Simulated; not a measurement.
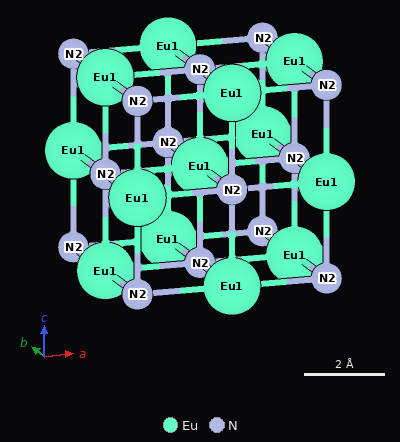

The structure as given in the input (ball-and-stick view of the cell 4 times as large as that of the calculation, set on its symmetry axes, seen slightly off an axis; atoms are numbered from 1 in the order of the input). An atom can appear more than once, as a periodic image.

# Single-point calculation, with input and output: EuN

- system: EuN (Fm-3m, 2 atoms in the cell)
- method: DFT PBE+U, scalar-relativistic, plane waves, PAW, Ueff = 7 eV on Eu f

The run did not end well. It belongs to a series of runs on one base structure; here: flat spin spiral, q = 1 U. Figures and captions count atoms from 1; the log counts them from 0 in places.

Input file
```yaml
crystal:
  lattice:
    - [0.0, 2.5069990537, 2.5069990537]
    - [2.5069990537, 0.0, 2.5069990537]
    - [2.5069990537, 2.5069990537, 0.0]
  atoms:
    - { symbol: Eu, position: [0.5, 0.5, 0.5], spin: 6.54, spin_axis: [1.0, 0.0, 0.0] }
    - { symbol: "N", position: [0.0, 0.0, 0.0] }
basis:
  ecutwfc: 420
  ecutrho_ratio: 4
kpoints:
  mp_grid: { grid: [10, 10, 10] }
hamiltonian:
  xc: pbe
  hubbard: { sites: [{ species: Eu, l: f, u_eff: 7.0 }] }
scf:
  occupations: { method: gaussian, width: 0.05 }
  lower_state_search: "off"
output:
  forces: true
  stress: false
  eigenvalues: true
  populations: true
  hubbard: { sites: [{ species: Eu, l: f }] }
magnetization:
  noncollinear: true
  spin_orbit: false
  spin_spiral: { q: [0.625, 0.25, 0.625] }
```

Launch command:
```bash
dft run input.yaml --threads 4 --pin off --max-ram 9216MiB --backend cpu --events-out ev --progress --plain --runs-dir out
```

Log
```
Warning: magnetization.spin_spiral: disabling space-group detection — beside a Hubbard shell, its report or a lock it is not worked out which of the operations that keep the spiral keep those too, and one that does not would average them into another order's, and files of the run's orbitals state none, so no spatial operation reduces the k-mesh or symmetrises the density; of a planar spiral with no Hubbard correction or report and no files of its own orbitals, on a mesh that holds points beside their negatives, k and −k, whose spinors are each other's conjugates with the components exchanged, are solved as one point, and the moment along z is held at nought; crystal.symmetry.detect: false solves the whole mesh
Eu: projections on atomic orbitals take those of the free atom [Kr 4d10] 4f7 5s2 5p6 5d0 6s2, of charge +0.00 (hamiltonian.pseudopotentials.projection_atoms); the dataset's partial waves leave at most 1.0e-3 of an orbital's norm unspanned inside its sphere
N: projections on atomic orbitals take those of the free atom [He] 2s2 2p3, of charge +0.00 (hamiltonian.pseudopotentials.projection_atoms); the dataset's partial waves leave at most 9.3e-9 of an orbital's norm unspanned inside its sphere
band count auto-derived: 36, from the close of a first SCF at 30 (N_el = 22.0; filled up to band 22; 30 by the electrons, moments and atoms)
Engine: dft, aarch64-unknown-linux-gnu
Pseudopotentials: kind: paw
Pseudopotential: Eu, paw, valence charge 17, recommended cutoff 420 eV (normal), Eu.paw
Pseudopotential: N, paw, valence charge 5, recommended cutoff 420 eV (normal), N.paw
Functional definition: PBE
  parameter kappa = 0.804
  parameter beta = 0.06672455060314922
  exchange = pbe_x(kappa = kappa, mu = beta*pi^2/3)
  correlation = pbe_c(beta = beta)
Crystal: 2 atoms, lattice volume = 31.513 Å³
Basis set: ecut = 420 eV, 609 PW (Γ), exchange–correlation on 50×50×50 points (8 copies of the dense FFT grid, shifted against one another)
Bands: 30, of which v1, the nominal top of the filled ones, is band 22 counted from 1 (21 counted from 0)
Symmetry: 1 space group operations
k-points: 1000
Spin spiral: q = (0.625, 0.25, 0.625) of the reciprocal vectors; moments are told in the frame that turns with it, a site's in that at the site
Non-local potential: Eu, projectors of the file, l = 0: 3, l = 1: 2, l = 2: 2, l = 3: 3
Non-local potential: N, projectors of the file, l = 0: 2, l = 1: 2, l = 2: 1
PAW form: soft (Blöchl's): semilocal exchange-correlation on the pseudo side does not see the compensation charge
PAW one-centre angular grid: Eu, 590 points (default); XC on 64 Gauss nodes
PAW one-centre angular grid: N, 110 points (default); XC on 64 Gauss nodes
Initial density: superposition of atomic densities (chi_scale 0.1, normalization cell)
Starting moments: Σ|m| = 6.54 μB on 1 of 2 sites
Initial wavefunctions: pseudopotential atomic-orbital guess
Functional: x = pbe(κ = 0.804, μ = 0.2195149727645171), c = pbe(β = 0.06672455060314922)
SCF iter   1: F=—  HF=-9149.497480 eV  |F-HF|=—  |Δ(HF+E_count)|=         —  Δρ=5.30e-1  dr2=8.68e0  dr2_m=2.15e1  ethr=3.10e-3  |M|=5.74e0 ∫|m|=6.42e0 μB  |m|>n=0.0e0 m-floor=0.0e0 τ_xc=3.5e-2 mc-row=0.0e0  β_m=1.00  ⟨swp⟩=10.6  Hψ=222379  notcnv=0  defer=552
preconditioner: auto → Kerker (q_TF=auto, 2.570 Å⁻¹)  [metal: Δε(μ)=0.003 eV  Ē_g=12.783 eV  σ=0.050 eV  W_gap=0.03  n_scr=14 (ndim 8)  ℏωp=29.6 eV  f_vac=0.000  D(μ)=4.17/eV (n_scr^D=58)]
spin=Noncollinear: Kerker preconditioning applied to the charge; magnetization (m_x, m_y, m_z) channels mix plain (no charge-response kernel on spin).
SCF iter   2: F=—  HF=-9142.885133 eV  |F-HF|=—  |Δ(HF+E_count)|=    6.61e0  Δρ=1.32e-1  dr2=1.34e0  dr2_m=2.20e0  ethr=3.10e-3  |M|=6.25e0 ∫|m|=7.02e0 μB  |m|>n=3.8e-3 m-floor=3.9e-3 τ_xc=4.9e-1 mc-row=3.9e-3  β_m=1.00  ⟨swp⟩=5.6  Hψ=100647  notcnv=0  defer=2515
SCF iter   3: F=—  HF=-9145.048467 eV  |F-HF|=—  |Δ(HF+E_count)|=    2.16e0  Δρ=7.24e-2  dr2=5.13e-1  dr2_m=3.90e-1  ethr=3.10e-3  |M|=6.07e0 ∫|m|=6.87e0 μB  |m|>n=2.6e-3 m-floor=2.7e-3 τ_xc=4.1e-1 mc-row=2.7e-3  β_m=0.30  ⟨swp⟩=4.1  Hψ=61295  notcnv=0  defer=2634
SCF iter   4: F=—  HF=-9147.694435 eV  |F-HF|=—  |Δ(HF+E_count)|=    2.65e0  Δρ=4.74e-2  dr2=8.00e-2  dr2_m=1.82e-1  ethr=2.33e-3  |M|=6.03e0 ∫|m|=6.84e0 μB  |m|>n=1.0e-3 m-floor=1.1e-3 τ_xc=2.9e-1 mc-row=1.1e-3  β_m=0.30  ⟨swp⟩=4.2  Hψ=61216  notcnv=0  defer=2634
SCF iter   5: F=—  HF=-9149.441266 eV  |F-HF|=—  |Δ(HF+E_count)|=    1.75e0  Δρ=4.13e-2  dr2=5.19e-1  dr2_m=1.68e-1  ethr=3.63e-4  |M|=6.19e0 ∫|m|=7.02e0 μB  |m|>n=8.0e-6 m-floor=8.0e-6 τ_xc=2.3e-1 mc-row=8.0e-6  β_m=1.00  ⟨swp⟩=5.0  Hψ=78622  notcnv=0  defer=2626
SCF iter   6: F=—  HF=-9150.064902 eV  |F-HF|=—  |Δ(HF+E_count)|=   6.24e-1  Δρ=2.46e-2  dr2=3.44e-2  dr2_m=4.56e-2  ethr=3.63e-4  |M|=6.07e0 ∫|m|=6.92e0 μB  |m|>n=0.0e0 m-floor=0.0e0 τ_xc=1.2e-1 mc-row=0.0e0  β_m=0.30  ⟨swp⟩=4.4  Hψ=72214  notcnv=0  defer=2532
SCF iter   7: F=—  HF=-9150.385336 eV  |F-HF|=—  |Δ(HF+E_count)|=   3.20e-1  Δρ=1.51e-2  dr2=9.16e-3  dr2_m=2.75e-2  ethr=1.56e-4  |M|=6.02e0 ∫|m|=6.86e0 μB  |m|>n=0.0e0 m-floor=0.0e0 τ_xc=7.0e-2 mc-row=0.0e0  β_m=0.30  ⟨swp⟩=3.6  Hψ=62318  notcnv=0  defer=2534
SCF iter   8: F=—  HF=-9150.535951 eV  |F-HF|=—  |Δ(HF+E_count)|=   1.51e-1  Δρ=1.10e-2  dr2=2.11e-3  dr2_m=1.40e-2  ethr=4.17e-5  |M|=6.02e0 ∫|m|=6.86e0 μB  |m|>n=0.0e0 m-floor=0.0e0 τ_xc=4.8e-2 mc-row=0.0e0  β_m=0.30  ⟨swp⟩=2.8  Hψ=56620  notcnv=0  defer=2534
SCF iter   9: F=—  HF=-9150.604536 eV  |F-HF|=—  |Δ(HF+E_count)|=   6.86e-2  Δρ=8.06e-3  dr2=8.31e-5  dr2_m=7.16e-3  ethr=9.58e-6  |M|=6.03e0 ∫|m|=6.87e0 μB  |m|>n=0.0e0 m-floor=0.0e0 τ_xc=3.6e-2 mc-row=0.0e0  β_m=0.30  ⟨swp⟩=2.0  Hψ=50601  notcnv=0  defer=2534
Mixer restart at iter 9: flushing history
spin-set hold released at iteration 9 (site moments contracting): the magnetisation degrees of freedom join the quasi-Newton model from the next iteration; the mixer history was flushed
SCF iter  10: F=—  HF=-9150.637979 eV  |F-HF|=—  |Δ(HF+E_count)|=   3.34e-2  Δρ=5.57e-3  dr2=2.84e-4  dr2_m=4.24e-3  ethr=3.78e-7  |M|=6.02e0 ∫|m|=6.87e0 μB  |m|>n=0.0e0 m-floor=0.0e0 τ_xc=2.6e-2 mc-row=0.0e0  β_m=0.62  ⟨swp⟩=3.2  Hψ=74075  notcnv=0  defer=2534
SCF iter  11: F=—  HF=-9150.672605 eV  |F-HF|=—  |Δ(HF+E_count)|=   3.46e-2  Δρ=2.86e-3  dr2=2.40e-3  dr2_m=3.01e-4  ethr=3.78e-7  |M|=6.03e0 ∫|m|=6.88e0 μB  |m|>n=0.0e0 m-floor=0.0e0 τ_xc=1.2e-2 mc-row=0.0e0  β_m=0.49  ⟨swp⟩=4.1  Hψ=90556  notcnv=0  defer=2534
SCF iter  12: F=—  HF=-9150.672414 eV  |F-HF|=—  |Δ(HF+E_count)|=   1.91e-4  Δρ=1.70e-3  dr2=2.47e-4  dr2_m=2.15e-4  ethr=3.78e-7  |M|=6.02e0 ∫|m|=6.87e0 μB  |m|>n=0.0e0 m-floor=0.0e0 τ_xc=1.2e-2 mc-row=0.0e0  β_m=0.74  ⟨swp⟩=3.2  Hψ=70661  notcnv=0  defer=2526
SCF iter  13: F=—  HF=-9150.672529 eV  |F-HF|=—  |Δ(HF+E_count)|=   1.15e-4  Δρ=9.18e-4  dr2=1.65e-4  dr2_m=6.39e-5  ethr=3.78e-7  |M|=6.01e0 ∫|m|=6.87e0 μB  |m|>n=0.0e0 m-floor=0.0e0 τ_xc=1.2e-2 mc-row=0.0e0  β_m=0.87  ⟨swp⟩=2.5  Hψ=48822  notcnv=0  defer=2524
SCF iter  14: F=—  HF=-9150.672642 eV  |F-HF|=—  |Δ(HF+E_count)|=   1.12e-4  Δρ=2.01e-4  dr2=4.32e-6  dr2_m=3.32e-6  ethr=3.78e-7  |M|=6.01e0 ∫|m|=6.87e0 μB  |m|>n=0.0e0 m-floor=0.0e0 τ_xc=1.2e-2 mc-row=0.0e0  β_m=0.94  ⟨swp⟩=2.1  Hψ=48714  notcnv=0  defer=2524
SCF iter  15: F=—  HF=-9150.672776 eV  |F-HF|=—  |Δ(HF+E_count)|=   1.35e-4  Δρ=2.80e-4  dr2=1.53e-5  dr2_m=6.20e-6  ethr=1.96e-8  |M|=6.01e0 ∫|m|=6.87e0 μB  |m|>n=0.0e0 m-floor=0.0e0 τ_xc=1.2e-2 mc-row=0.0e0  β_m=0.94  ⟨swp⟩=3.1  Hψ=60312  notcnv=0  defer=2524
SCF iter  16: F=—  HF=-9150.672811 eV  |F-HF|=—  |Δ(HF+E_count)|=   3.42e-5  Δρ=3.35e-4  dr2=2.45e-5  dr2_m=8.66e-6  ethr=1.96e-8  |M|=6.01e0 ∫|m|=6.87e0 μB  |m|>n=0.0e0 m-floor=0.0e0 τ_xc=1.2e-2 mc-row=0.0e0  β_m=0.97  ⟨swp⟩=1.0  Hψ=27942  notcnv=0  defer=2524
SCF iter  17: F=—  HF=-9150.673030 eV  |F-HF|=—  |Δ(HF+E_count)|=   2.20e-4  Δρ=8.55e-4  dr2=2.29e-4  dr2_m=3.12e-5  ethr=1.96e-8  |M|=6.01e0 ∫|m|=6.87e0 μB  |m|>n=0.0e0 m-floor=0.0e0 τ_xc=1.2e-2 mc-row=0.0e0  β_m=0.31  ⟨swp⟩=4.3  Hψ=76706  notcnv=0  defer=2524  recentre
SCF iter  18: F=—  HF=-9150.672920 eV  |F-HF|=—  |Δ(HF+E_count)|=   1.10e-4  Δρ=4.93e-4  dr2=2.02e-5  dr2_m=1.97e-5  ethr=1.96e-8  |M|=6.01e0 ∫|m|=6.88e0 μB  |m|>n=0.0e0 m-floor=0.0e0 τ_xc=1.2e-2 mc-row=0.0e0  β_m=0.99  ⟨swp⟩=4.0  Hψ=72686  notcnv=0  defer=2524
SCF iter  19: F=—  HF=-9150.672882 eV  |F-HF|=—  |Δ(HF+E_count)|=   3.82e-5  Δρ=5.29e-4  dr2=8.00e-5  dr2_m=1.69e-5  ethr=1.96e-8  |M|=6.01e0 ∫|m|=6.87e0 μB  |m|>n=0.0e0 m-floor=0.0e0 τ_xc=1.2e-2 mc-row=0.0e0  β_m=1.00  ⟨swp⟩=3.5  Hψ=64553  notcnv=0  defer=2524
SCF iter  20: F=—  HF=-9150.672699 eV  |F-HF|=—  |Δ(HF+E_count)|=   1.83e-4  Δρ=2.43e-4  dr2=1.42e-5  dr2_m=4.26e-6  ethr=1.96e-8  |M|=6.01e0 ∫|m|=6.87e0 μB  |m|>n=0.0e0 m-floor=0.0e0 τ_xc=1.2e-2 mc-row=0.0e0  β_m=1.00  ⟨swp⟩=2.4  Hψ=50777  notcnv=0  defer=2524
SCF iter  21: F=—  HF=-9150.672730 eV  |F-HF|=—  |Δ(HF+E_count)|=   3.09e-5  Δρ=2.43e-4  dr2=1.49e-5  dr2_m=3.64e-6  ethr=1.96e-8  |M|=6.01e0 ∫|m|=6.87e0 μB  |m|>n=0.0e0 m-floor=0.0e0 τ_xc=1.2e-2 mc-row=0.0e0  β_m=1.00  ⟨swp⟩=2.0  Hψ=48070  notcnv=0  defer=2524
SCF iter  22: F=—  HF=-9150.672812 eV  |F-HF|=—  |Δ(HF+E_count)|=   8.22e-5  Δρ=2.35e-4  dr2=8.40e-6  dr2_m=4.88e-6  ethr=1.96e-8  |M|=6.01e0 ∫|m|=6.87e0 μB  |m|>n=0.0e0 m-floor=0.0e0 τ_xc=1.2e-2 mc-row=0.0e0  β_m=1.00  ⟨swp⟩=3.2  Hψ=59172  notcnv=0  defer=2524
SCF iter  23: F=—  HF=-9150.672789 eV  |F-HF|=—  |Δ(HF+E_count)|=   2.31e-5  Δρ=2.34e-4  dr2=4.28e-6  dr2_m=4.81e-6  ethr=1.96e-8  |M|=6.02e0 ∫|m|=6.87e0 μB  |m|>n=0.0e0 m-floor=0.0e0 τ_xc=1.2e-2 mc-row=0.0e0  β_m=0.33  ⟨swp⟩=3.1  Hψ=61992  notcnv=0  defer=2524
SCF iter  24: F=—  HF=-9150.672707 eV  |F-HF|=—  |Δ(HF+E_count)|=   8.26e-5  Δρ=1.82e-4  dr2=1.90e-6  dr2_m=2.96e-6  ethr=1.95e-8  |M|=6.02e0 ∫|m|=6.87e0 μB  |m|>n=0.0e0 m-floor=0.0e0 τ_xc=1.2e-2 mc-row=0.0e0  β_m=0.51  ⟨swp⟩=2.8  Hψ=53834  notcnv=0  defer=2524
SCF iter  25: F=—  HF=-9150.672652 eV  |F-HF|=—  |Δ(HF+E_count)|=   5.44e-5  Δρ=1.78e-4  dr2=3.90e-6  dr2_m=2.68e-6  ethr=8.66e-9  |M|=6.02e0 ∫|m|=6.86e0 μB  |m|>n=0.0e0 m-floor=0.0e0 τ_xc=1.2e-2 mc-row=0.0e0  β_m=0.62  ⟨swp⟩=3.9  Hψ=75411  notcnv=0  defer=2524
SCF iter  26: F=—  HF=-9150.672671 eV  |F-HF|=—  |Δ(HF+E_count)|=   1.90e-5  Δρ=2.38e-4  dr2=1.21e-5  dr2_m=4.82e-6  ethr=8.66e-9  |M|=6.03e0 ∫|m|=6.86e0 μB  |m|>n=0.0e0 m-floor=0.0e0 τ_xc=1.2e-2 mc-row=0.0e0  β_m=0.84  ⟨swp⟩=4.0  Hψ=80744  notcnv=0  defer=2524
SCF iter  27: F=—  HF=-9150.672696 eV  |F-HF|=—  |Δ(HF+E_count)|=   2.45e-5  Δρ=2.90e-4  dr2=2.47e-5  dr2_m=4.91e-6  ethr=8.66e-9  |M|=6.02e0 ∫|m|=6.87e0 μB  |m|>n=0.0e0 m-floor=0.0e0 τ_xc=1.2e-2 mc-row=0.0e0  β_m=1.00  ⟨swp⟩=4.7  Hψ=90860  notcnv=0  defer=2524  recentre
SCF iter  28: F=—  HF=-9150.672691 eV  |F-HF|=—  |Δ(HF+E_count)|=   5.14e-6  Δρ=1.12e-4  dr2=3.39e-7  dr2_m=1.11e-6  ethr=8.66e-9  |M|=6.03e0 ∫|m|=6.86e0 μB  |m|>n=0.0e0 m-floor=0.0e0 τ_xc=1.2e-2 mc-row=0.0e0  β_m=1.00  ⟨swp⟩=4.4  Hψ=87971  notcnv=0  defer=2520
SCF iter  29: F=—  HF=-9150.672702 eV  |F-HF|=—  |Δ(HF+E_count)|=   1.14e-5  Δρ=9.21e-5  dr2=1.24e-6  dr2_m=7.65e-7  ethr=1.54e-9  |M|=6.03e0 ∫|m|=6.86e0 μB  |m|>n=0.0e0 m-floor=0.0e0 τ_xc=1.2e-2 mc-row=0.0e0  β_m=1.00  ⟨swp⟩=2.9  Hψ=60208  notcnv=0  defer=2520
SCF iter  30: F=—  HF=-9150.672692 eV  |F-HF|=—  |Δ(HF+E_count)|=   1.02e-5  Δρ=1.12e-4  dr2=1.24e-6  dr2_m=1.06e-6  ethr=1.54e-9  |M|=6.03e0 ∫|m|=6.86e0 μB  |m|>n=0.0e0 m-floor=0.0e0 τ_xc=1.2e-2 mc-row=0.0e0  β_m=0.54  ⟨swp⟩=3.3  Hψ=62492  notcnv=0  defer=2520
SCF iter  31: F=—  HF=-9150.672678 eV  |F-HF|=—  |Δ(HF+E_count)|=   1.35e-5  Δρ=7.43e-5  dr2=4.19e-7  dr2_m=4.92e-7  ethr=1.54e-9  |M|=6.03e0 ∫|m|=6.86e0 μB  |m|>n=0.0e0 m-floor=0.0e0 τ_xc=1.2e-2 mc-row=0.0e0  β_m=1.00  ⟨swp⟩=3.3  Hψ=62803  notcnv=0  defer=2520
SCF iter  32: F=—  HF=-9150.672673 eV  |F-HF|=—  |Δ(HF+E_count)|=   5.18e-6  Δρ=3.68e-5  dr2=3.37e-7  dr2_m=1.13e-7  ethr=1.54e-9  |M|=6.03e0 ∫|m|=6.86e0 μB  |m|>n=0.0e0 m-floor=0.0e0 τ_xc=1.2e-2 mc-row=0.0e0  β_m=1.00  ⟨swp⟩=4.1  Hψ=79599  notcnv=0  defer=2520
```

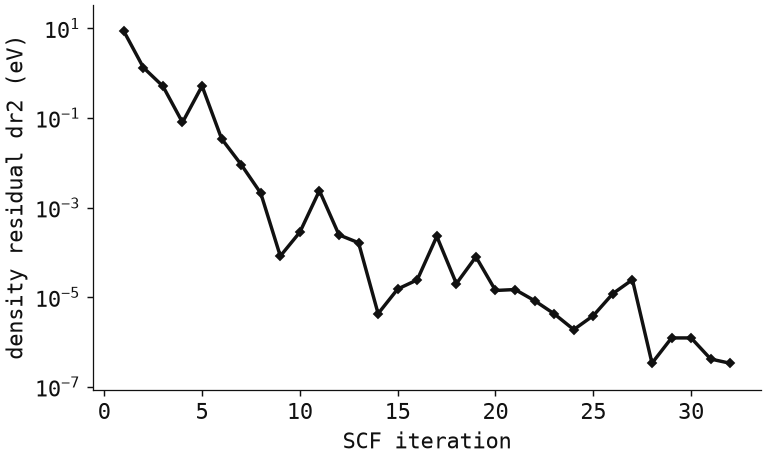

Convergence of the self-consistent field: density residual dr2 against the SCF iteration. The run ended after 32 iterations.

What the run reported

| quantity | value |
| --- | --- |
| outcome | stopped at the time limit |
| space group (tolerance 0.01 Å) | Fm-3m (225) |
| hardware | 4 threads of Arm Neoverse V1, 24 GiB of memory available, shared host |
| wall time | 5.6 min (CPU time 22 min) |
| peak memory | 2.8 GiB |

What went wrong

The run was cut off by its time limit, so the output is incomplete.
